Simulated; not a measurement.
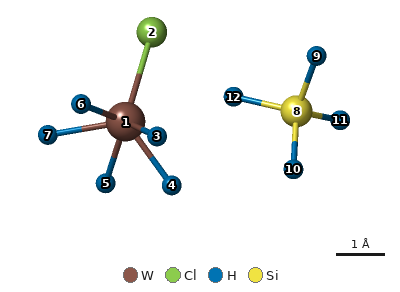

This is the input geometry for a relaxation of WSiH9Cl. A ball-and-stick model, seen from a free direction.

The run was meant to prepare an end point of a later path (reaction) calculation, from a guessed geometry; whether the relaxed structure still is that end point isn't judged here.

Theory: RKS PBE0-D4/def2-SVP.

Input file:
```yaml
crystal:
  periodic: [false, false, false]
  atoms:
    - { symbol: W, position_ang: [-0.201337, -0.208116, 0.194472] }
    - { symbol: Cl, position_ang: [-0.4481, -0.456216, 2.512719] }
    - { symbol: H, position_ang: [1.282739, 0.041191, -0.537872] }
    - { symbol: H, position_ang: [0.022252, 1.270905, -0.553007] }
    - { symbol: H, position_ang: [-1.541483, 0.475154, -0.526809] }
    - { symbol: H, position_ang: [0.507461, -1.538709, -0.519805] }
    - { symbol: H, position_ang: [-1.243381, -1.276487, -0.567526] }
    - { symbol: Si, position_ang: [2.201773, 2.292851, 1.426944] }
    - { symbol: H, position_ang: [3.403421, 1.726502, 2.104622] }
    - { symbol: H, position_ang: [2.520396, 2.682457, 0.027417] }
    - { symbol: H, position_ang: [1.674385, 3.458553, 2.193539] }
    - { symbol: H, position_ang: [1.152874, 1.252214, 1.440106] }
basis:
  gaussian: { orbitals: def2-SVP }
hamiltonian:
  xc: pbe0
  dispersion: d4
relax:
  f_tol: 0.03
  max_steps: 50
```

Launched with:
```bash
dft run input.yaml --threads 2 --pin off --max-ram 3072MiB --backend cpu --events-out ev --progress --plain --runs-dir out
```

Q: What does the optimiser find from here?

A: Over 11 geometry steps the energy falls by 2.83 kcal/mol. The largest force component goes from 1.3 to 0.024 eV/Å. The forces were under the threshold at step 7 (counted from 0), but the run went on from there. The largest move after the best rigid fit is that of H12, 0.68 Å. By element the largest moves are H 0.68 Å, Cl 0.53 Å, Si 0.36 Å, W 0.34 Å. Among the contacts that change: W1–H12 2.349 → 3.310 Å, W1–Cl2 2.345 → 2.240 Å, Si8–H12 1.478 → 1.495 Å, Si8–H10 1.487 → 1.492 Å. Bond angles that change, for instance: Cl2–W1–H3 122.8° → 116.2°, Cl2–W1–H7 108.5° → 113.6°, H4–W1–H7 116.3° → 119.0°.

History of the run:

```csv
step,"E − E(0), kcal/mol","largest force component, eV/Å"
0,0.00,1.3330
1,-1.68,0.7278
2,-2.03,0.0851
3,-2.21,0.1882
4,-2.50,0.1747
5,-2.52,0.2070
6,-2.64,0.0305
7,-2.72,0.0145
8,-2.73,0.2155
9,-2.78,0.1195
10,-2.82,0.0107
11,-2.83,0.0241
```

Final geometry:

```xyz
12

W    -0.4251   -0.4398    0.0856
Cl   -0.7937   -0.7730    2.2702
H     1.1521   -0.0828   -0.3509
H    -0.1431    1.1425   -0.3835
H    -1.6863    0.3115   -0.7201
H     0.4122   -1.6769   -0.6711
H    -1.3401   -1.4304   -0.9070
Si    2.4323    2.5352    1.5696
H     3.7663    2.0592    2.0426
H     2.4335    2.6426    0.0811
H     2.1406    3.8693    2.1749
H     1.3824    1.5627    2.0034
```

After the run, drawn alike:

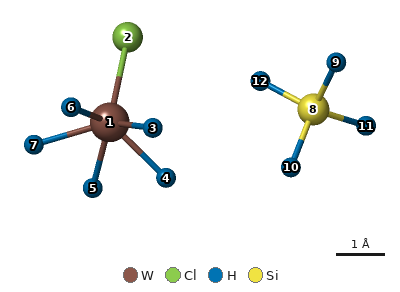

Timing: the PBE0-D4/def2-SVP relaxation behind this (12 atoms in its input) took 26 s on 2 threads of Intel Xeon 6975P-C (Granite Rapids), with a peak memory of 0.28 GiB. The host was shared, so the time is rough. The program was a development build.
